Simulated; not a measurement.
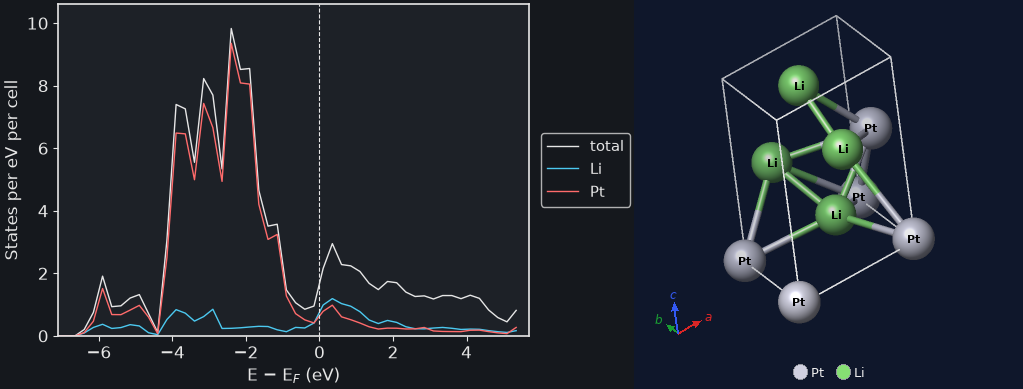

Density of states, beside the structure. Energies are counted from the Fermi level. The partial curves are projected on Löwdin-orthogonalised atomic shells; they sum to less than the total at higher energies, where shells without a projector contribute.

Calculation on Li2Pt, space group P1 (No. 1), 6 atoms in the cell, a structure borrowed from another compound.

Level of theory: DFT with PBEsol, PAW plane waves, no spin polarisation, 5×4×4 k mesh, 420 eV cutoff, Fermi-Dirac smearing of 0.1 eV.

Question: What is the density of states at the Fermi level?

Answer: It is a metal. The density of states at the Fermi level isn't well fixed here: it changes fast, and within 0.3 eV it runs from 0.89 to 2.8 per eV and cell.

Question: What carries the states at the Fermi level?

Answer: By projected weight, the states within 0.3 eV of the Fermi level are Li (55 %) and Pt (45 %); the projections cover about 85 % of the total there.

The structure was built from a prototype or by substitution, so it need not be a known phase. The atoms aren't at rest in this cell (largest force 0.9 eV/Å), so the relaxed material can differ. Spin-orbit coupling is left out, which matters for Pt.

Timing: the run behind this (6 atoms in its input) took 60 s of wall time on one thread (processor not recorded). The program was a development build.
